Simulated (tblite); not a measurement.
**Run report: C₇H₁₃NSi, geometry relaxation**

The run: geometry relaxation of C₇H₁₃NSi. Method and program: GFN2-xTB geometry optimisation, gas phase (tblite 0.8.0).

It belongs to a series of runs on one base structure; here: constitutional isomer.

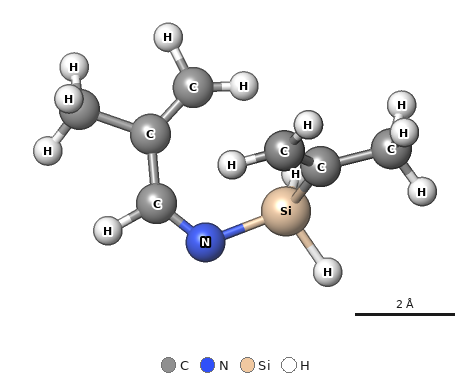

The structure as given in the input (ball-and-stick view, seen at a tilt). Bond lengths as drawn: C–C 1.30 to 1.52 Å, C–H 1.03 to 1.14 Å, C–N 1.26 Å, C–Si 1.85 Å, H–Si 1.47 to 1.50 Å and N–Si 1.76 Å.

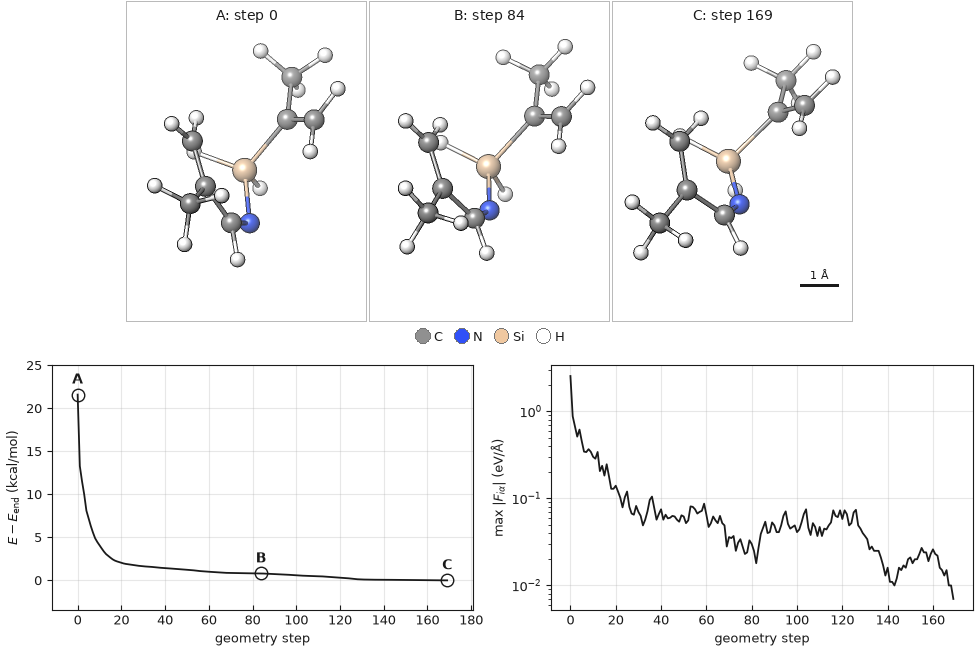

Frames of the relaxation (ball-and-stick view, seen at a tilt) above the curves, on which the letters mark them (steps are counted from 0).

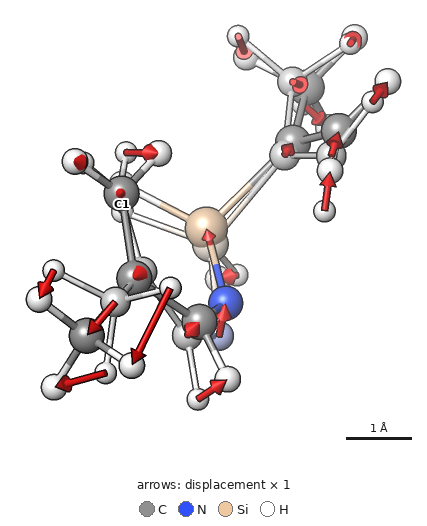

Start (faint) and end (solid) with the displacements as red arrows, at true length (ball-and-stick view, seen at a tilt). The two geometries are laid on each other by the best rigid fit. The atom that moves furthest after the best rigid fit is H13 (1.34 Å). Largest moves by element: H 1.34 Å, C 0.69 Å, N 0.60 Å, Si 0.27 Å. Among the contacts that change: C1–H10 1.138 → 1.078 Å, N5–Si6 1.763 → 1.711 Å, C1–H11 1.028 → 1.076 Å, C2–C4 1.421 → 1.469 Å. Among the angles that change: C4–N5–Si6 119.9° → 139.0°, C2–C1–H11 134.4° → 121.5°, C1–C2–C4 133.1° → 121.9°. The energy falls by 21.6 kcal/mol in 169 geometry steps. The largest force component goes from 2.5 to 0.007 eV/Å. (Atoms are counted from 1 in the order of the input.)

These pictures come from the run below.

**The input**
```
{"job": {"kind": "relax", "xc": "GFN2-xTB", "basis": "xTB"}, "charge": 0, "multiplicity": 1}
C     -1.166700     0.768200    -1.026400
C     -1.834200     0.249900    -0.041400
C     -3.149000     0.967000     0.237400
C     -1.581300    -0.839900     0.835400
N     -0.630800    -1.668600     0.931500
Si     0.727000    -1.583600    -0.189300
C      1.911000    -0.205000     0.161400
C      1.657400     0.756700     1.058000
C      3.189300    -0.190500    -0.574700
H     -1.718600     1.650200    -1.487000
H     -0.269000     0.553300    -1.478600
H     -3.839100     0.201700     0.661100
H     -2.928400     1.731100     0.996000
H     -3.560900     1.339700    -0.719200
H     -2.384900    -1.019000     1.625800
H      1.471000    -2.871700     0.031900
H      0.382300    -1.637100    -1.615400
H      2.397200     1.515900     1.198500
H      0.705600     0.720100     1.594400
H      3.683300    -1.180300    -0.540100
H      3.837100     0.578600    -0.054700
H      3.091400     0.182500    -1.605600
```

The first line tells a small driver script what to run in tblite; the rest is the geometry in Å.

Launch command:
```bash
OMP_NUM_THREADS=1 python <driver script> task.json out
```

**The program's output**
```
step      E/eV     max force
  0    -712.09422    3.280
  1    -712.45467    1.221
  2    -712.53089    0.839
  3    -712.59741    0.627
  4    -712.67906    0.707
  5    -712.71840    0.556
  6    -712.75590    0.455
  7    -712.78932    0.455
  8    -712.81841    0.425
  9    -712.83734    0.389
 10    -712.85401    0.350
 11    -712.86967    0.318
 12    -712.88519    0.377
 13    -712.89816    0.294
 14    -712.90752    0.297
 15    -712.91621    0.244
 16    -712.92451    0.251
 17    -712.93070    0.194
 18    -712.93498    0.131
 19    -712.93835    0.131
 20    -712.94190    0.144
 21    -712.94528    0.134
 22    -712.94758    0.115
 23    -712.94923    0.105
 24    -712.95097    0.111
 25    -712.95288    0.128
 26    -712.95462    0.098
 27    -712.95601    0.081
 28    -712.95724    0.084
 29    -712.95846    0.083
 30    -712.95960    0.090
 31    -712.96049    0.082
 32    -712.96120    0.055
 33    -712.96191    0.071
 34    -712.96282    0.087
 35    -712.96401    0.098
 36    -712.96531    0.105
 37    -712.96638    0.078
 38    -712.96718    0.068
 39    -712.96790    0.081
 40    -712.96869    0.082
 41    -712.96955    0.071
 42    -712.97037    0.074
 43    -712.97119    0.067
 44    -712.97212    0.072
 45    -712.97317    0.083
 46    -712.97415    0.077
 47    -712.97496    0.060
 48    -712.97571    0.068
 49    -712.97644    0.074
 50    -712.97716    0.080
 51    -712.97793    0.070
 52    -712.97880    0.065
 53    -712.97989    0.104
 54    -712.98122    0.116
 55    -712.98260    0.090
 56    -712.98370    0.070
 57    -712.98461    0.074
 58    -712.98522    0.085
 59    -712.98596    0.111
 60    -712.98678    0.069
 61    -712.98779    0.059
 62    -712.98840    0.064
 63    -712.98921    0.071
 64    -712.98989    0.063
 65    -712.99064    0.056
 66    -712.99143    0.082
 67    -712.99220    0.084
 68    -712.99268    0.056
 69    -712.99295    0.034
 70    -712.99316    0.042
 71    -712.99337    0.053
 72    -712.99359    0.054
 73    -712.99381    0.029
 74    -712.99403    0.033
 75    -712.99420    0.044
 76    -712.99447    0.043
 77    -712.99467    0.025
 78    -712.99483    0.028
 79    -712.99497    0.041
 80    -712.99515    0.048
 81    -712.99532    0.034
 82    -712.99546    0.023
 83    -712.99559    0.029
 84    -712.99580    0.054
 85    -712.99615    0.072
 86    -712.99667    0.071
 87    -712.99726    0.055
 88    -712.99781    0.057
 89    -712.99828    0.067
 90    -712.99879    0.077
 91    -712.99937    0.058
 92    -712.99995    0.066
 93    -713.00049    0.060
 94    -713.00103    0.063
 95    -713.00153    0.084
 96    -713.00204    0.076
 97    -713.00266    0.067
 98    -713.00365    0.079
 99    -713.00419    0.076
100    -713.00501    0.051
101    -713.00554    0.058
102    -713.00622    0.066
103    -713.00697    0.093
104    -713.00745    0.075
105    -713.00810    0.051
106    -713.00844    0.043
107    -713.00883    0.062
108    -713.00923    0.056
109    -713.00970    0.046
110    -713.00994    0.047
111    -713.01022    0.052
112    -713.01064    0.065
113    -713.01140    0.056
114    -713.01218    0.054
115    -713.01297    0.063
116    -713.01383    0.085
117    -713.01470    0.075
118    -713.01551    0.066
119    -713.01620    0.079
120    -713.01699    0.064
121    -713.01791    0.084
122    -713.01877    0.074
123    -713.01947    0.058
124    -713.02030    0.063
125    -713.02148    0.075
126    -713.02275    0.087
127    -713.02410    0.070
128    -713.02493    0.046
129    -713.02551    0.048
130    -713.02587    0.045
131    -713.02634    0.040
132    -713.02663    0.029
133    -713.02683    0.031
134    -713.02697    0.033
135    -713.02712    0.034
136    -713.02728    0.029
137    -713.02743    0.023
138    -713.02754    0.019
139    -713.02761    0.014
140    -713.02767    0.017
141    -713.02772    0.013
142    -713.02776    0.012
143    -713.02780    0.012
144    -713.02785    0.015
145    -713.02791    0.017
146    -713.02799    0.021
147    -713.02808    0.021
148    -713.02817    0.019
149    -713.02827    0.021
150    -713.02839    0.022
151    -713.02852    0.024
152    -713.02866    0.023
153    -713.02878    0.022
154    -713.02890    0.024
155    -713.02905    0.031
156    -713.02921    0.028
157    -713.02938    0.026
158    -713.02952    0.023
159    -713.02966    0.030
160    -713.02980    0.037
161    -713.02994    0.033
162    -713.03006    0.024
163    -713.03017    0.017
164    -713.03028    0.017
165    -713.03036    0.018
166    -713.03042    0.016
167    -713.03046    0.012
168    -713.03049    0.012
169    -713.03050    0.009
```

**Trajectory as extended XYZ (Å, eV, eV/Å), 5 of the 170 frames kept, from step=0 to step=169**
```
22
Properties=species:S:1:pos:R:3:forces:R:3 step=0 energy=-712.09422
C    -1.1667    0.7682   -1.0264   -1.0430   2.5500  -1.7800
C    -1.8342    0.2499   -0.0414   -1.9660   0.3500   0.9080
C    -3.1490    0.9670    0.2374   -0.2410  -1.1440   0.3080
C    -1.5813   -0.8399    0.8354   -0.4880  -1.4990   2.0070
N    -0.6308   -1.6686    0.9315    0.8320   0.6360  -1.2640
Si    0.7270   -1.5836   -0.1893   -0.1000  -1.8890   0.3580
C     1.9110   -0.2050    0.1614   -0.3530   0.9130   0.6220
C     1.6574    0.7567    1.0580   -0.5310  -1.1110  -0.5890
C     3.1893   -0.1905   -0.5747    1.3970   0.8650   0.3410
H    -1.7186    1.6502   -1.4870    1.1140  -0.9870   0.2160
H    -0.2690    0.5533   -1.4786    1.5600  -0.5660  -0.4700
H    -3.8391    0.2017    0.6611    0.1280   0.8470  -0.2110
H    -2.9284    1.7311    0.9960   -0.5210  -0.0450  -0.4620
H    -3.5609    1.3397   -0.7192    0.0770   0.1270   0.9390
H    -2.3849   -1.0190    1.6258    0.6570   0.3590  -0.8160
H     1.4710   -2.8717    0.0319   -0.3500   0.4270   0.0910
H     0.3823   -1.6371   -1.6154   -0.0920   0.0920  -0.0390
H     2.3972    1.5159    1.1985   -0.1280   0.4190   0.4700
H     0.7056    0.7201    1.5944    0.6310   0.4410  -0.0450
H     3.6833   -1.1803   -0.5401   -0.2710   0.6460  -0.2360
H     3.8371    0.5786   -0.0547   -0.2150  -0.9150  -0.5900
H     3.0914    0.1825   -1.6056   -0.0970  -0.5170   0.2430
22
Properties=species:S:1:pos:R:3:forces:R:3 step=42 energy=-712.97037
C    -1.3048    0.8715   -1.0681    0.0110   0.0070   0.0010
C    -2.0321    0.3716   -0.0713   -0.0040   0.0000  -0.0090
C    -3.3596    0.9646    0.3078    0.0170   0.0000   0.0050
C    -1.5756   -0.7426    0.7680   -0.0250  -0.0050  -0.0160
N    -0.5712   -1.4876    0.6640   -0.0110   0.0140   0.0110
Si    0.8655   -1.6877   -0.2404    0.0050  -0.0570   0.0160
C     2.0260   -0.2467    0.1675   -0.0220   0.0260  -0.0190
C     1.7087    0.6830    1.0559    0.0100   0.0290  -0.0130
C     3.3226   -0.1923   -0.5796    0.0020  -0.0140  -0.0220
H    -1.6500    1.7132   -1.6446   -0.0090   0.0000  -0.0420
H    -0.3378    0.4781   -1.3249   -0.0090  -0.0130   0.0220
H    -4.0613    0.1924    0.6194    0.0200   0.0070  -0.0370
H    -3.2267    1.6529    1.1441   -0.0210  -0.0220  -0.0060
H    -3.7860    1.5182   -0.5261    0.0040  -0.0090   0.0480
H    -2.2376   -0.9469    1.6164   -0.0240   0.0050   0.0300
H     1.3991   -2.9491    0.2823    0.0250  -0.0030  -0.0020
H     0.7265   -1.7992   -1.7016   -0.0130   0.0550  -0.0140
H     2.3639    1.5092    1.2876    0.0650   0.0280   0.0210
H     0.7739    0.6690    1.5900   -0.0270  -0.0300   0.0060
H     3.8339   -1.1516   -0.5291    0.0090  -0.0140   0.0370
H     3.9785    0.5828   -0.1857   -0.0020  -0.0090   0.0010
H     3.1338    0.0166   -1.6325   -0.0010   0.0030  -0.0190
22
Properties=species:S:1:pos:R:3:forces:R:3 step=84 energy=-712.99580
C    -1.4081    0.8703   -1.1013    0.0210   0.0090   0.0040
C    -2.0987    0.3842   -0.0728    0.0080   0.0110   0.0030
C    -3.4570    0.9048    0.2940   -0.0070   0.0030  -0.0070
C    -1.5772   -0.6672    0.8089    0.0070  -0.0020   0.0010
N    -0.5442   -1.3736    0.7144    0.0060   0.0090   0.0030
Si    0.8519   -1.5921   -0.2471    0.0390  -0.0270   0.0260
C     2.0964   -0.2280    0.1775    0.0030   0.0160  -0.0210
C     1.8538    0.7203    1.0700   -0.0080  -0.0090  -0.0170
C     3.3972   -0.2753   -0.5631    0.0060  -0.0030  -0.0110
H    -1.8009    1.6540   -1.7274   -0.0020   0.0080  -0.0040
H    -0.4228    0.5124   -1.3389   -0.0020   0.0130   0.0010
H    -4.1935    0.1035    0.2531   -0.0080  -0.0080  -0.0040
H    -3.4510    1.2993    1.3096    0.0170  -0.0140   0.0060
H    -3.7624    1.6988   -0.3826   -0.0180  -0.0150  -0.0060
H    -2.2085   -0.8534    1.6843   -0.0180   0.0040   0.0260
H     1.3555   -2.8987    0.1908   -0.0200   0.0180  -0.0080
H     0.6805   -1.6062   -1.7105   -0.0060  -0.0050  -0.0200
H     2.5736    1.4939    1.3012   -0.0120  -0.0140   0.0090
H     0.9233    0.7628    1.6107   -0.0130   0.0160   0.0080
H     3.9215   -1.2045   -0.3430   -0.0140  -0.0040   0.0100
H     4.0381    0.5622   -0.2907    0.0140  -0.0120  -0.0020
H     3.2221   -0.2483   -1.6381    0.0060   0.0040   0.0020
22
Properties=species:S:1:pos:R:3:forces:R:3 step=127 energy=-713.02410
C    -1.4370    1.1348   -0.8666   -0.0020  -0.0120  -0.0100
C    -2.1453    0.4374    0.0170   -0.0010   0.0410  -0.0150
C    -3.6271    0.6024    0.1757   -0.0110  -0.0320  -0.0200
C    -1.5099   -0.4976    0.9545   -0.0250   0.0400   0.0010
N    -0.4540   -1.1607    0.8266   -0.0330  -0.0310   0.0070
Si    0.7849   -1.4257   -0.3188    0.0110   0.0140  -0.0280
C     2.1681   -0.2053    0.0969   -0.0110  -0.0140   0.0360
C     1.9906    0.8721    0.8474    0.0300  -0.0070  -0.0060
C     3.5036   -0.5462   -0.4840    0.0170   0.0280  -0.0170
H    -1.8968    1.8456   -1.5354    0.0190  -0.0310   0.0400
H    -0.3679    1.0324   -0.9261    0.0140   0.0180  -0.0320
H    -4.1342   -0.3387   -0.0385    0.0030   0.0170   0.0120
H    -3.8685    0.8850    1.2003   -0.0050   0.0100  -0.0290
H    -4.0027    1.3648   -0.5029   -0.0180  -0.0210   0.0370
H    -2.0558   -0.6248    1.8944   -0.0340   0.0000   0.0300
H     1.1970   -2.7981   -0.0181   -0.0020  -0.0230  -0.0030
H     0.4917   -1.3031   -1.7586   -0.0190   0.0040   0.0040
H     2.7956    1.5573    1.0727    0.0290   0.0050   0.0020
H     1.0353    1.1188    1.2822   -0.0010  -0.0260  -0.0230
H     3.7977   -1.5479   -0.1771    0.0150  -0.0110   0.0230
H     4.2693    0.1594   -0.1710    0.0490   0.0380   0.0330
H     3.4551   -0.5427   -1.5715   -0.0250  -0.0050  -0.0420
22
Properties=species:S:1:pos:R:3:forces:R:3 step=169 energy=-713.03050
C    -1.4777    1.1866   -0.8487    0.0010   0.0000  -0.0050
C    -2.1717    0.4561    0.0184   -0.0020   0.0000  -0.0010
C    -3.6645    0.5319    0.1405   -0.0040   0.0010   0.0020
C    -1.5145   -0.4454    0.9737    0.0020  -0.0040   0.0000
N    -0.4481   -1.0926    0.8475    0.0030   0.0010  -0.0010
Si    0.7677   -1.3611   -0.3257    0.0040  -0.0050  -0.0020
C     2.2097   -0.2150    0.1065   -0.0030   0.0000   0.0000
C     2.0813    0.8554    0.8766    0.0030  -0.0020  -0.0020
C     3.5318   -0.5886   -0.4883   -0.0010   0.0030  -0.0010
H    -1.9597    1.8688   -1.5294   -0.0010   0.0020  -0.0030
H    -0.4028    1.1474   -0.8842   -0.0030  -0.0010   0.0040
H    -4.1032   -0.4565    0.0079   -0.0010   0.0030  -0.0020
H    -3.9427    0.8888    1.1319    0.0000   0.0000  -0.0030
H    -4.0822    1.2051   -0.6036    0.0020  -0.0040   0.0030
H    -2.0575   -0.5690    1.9170   -0.0020   0.0030   0.0040
H     1.1210   -2.7630   -0.0857    0.0020   0.0030   0.0010
H     0.4529   -1.1744   -1.7546   -0.0020   0.0020   0.0040
H     2.9160    1.5024    1.1085    0.0030   0.0050   0.0010
H     1.1377    1.1293    1.3199   -0.0010  -0.0070   0.0010
H     3.8450   -1.5611   -0.1106   -0.0020   0.0010  -0.0010
H     4.2995    0.1450   -0.2468    0.0070  -0.0050   0.0020
H     3.4515   -0.6706   -1.5715   -0.0040   0.0020   0.0000
```

**Summary**

| quantity | value |
| --- | --- |
| outcome | converged |
| total energy | −713.0305 eV |
| hardware | 1 CPU thread, shared host |
| wall time | 1.3 s |
| peak memory | 0.18 GiB |

Hardware: one thread of Arm Neoverse V2. The machine was shared with other jobs.
